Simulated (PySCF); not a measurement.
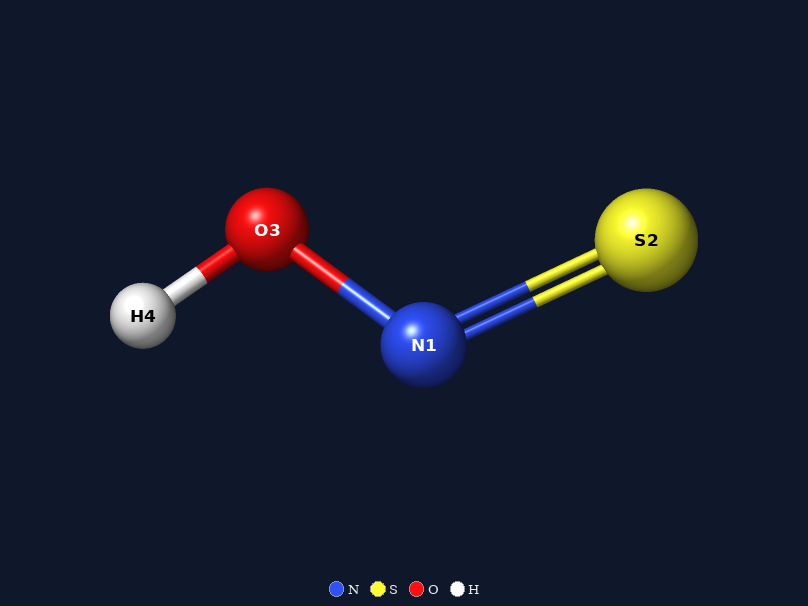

Atoms carry their numbers in the input. The geometry was computed by an optimisation with PBE0/def2-TZVP.

Give these bond angles: S2–N1–O3, N1–O3–H4.

```tsv
angle	degrees
S2–N1–O3	114.2
N1–O3–H4	103.4
```

Timing: the calculation behind this (4 atoms in its input) took 2.6 min on 2 threads of Intel Xeon at 2.5 GHz (Skylake/Cascade Lake). The host was shared with other jobs.
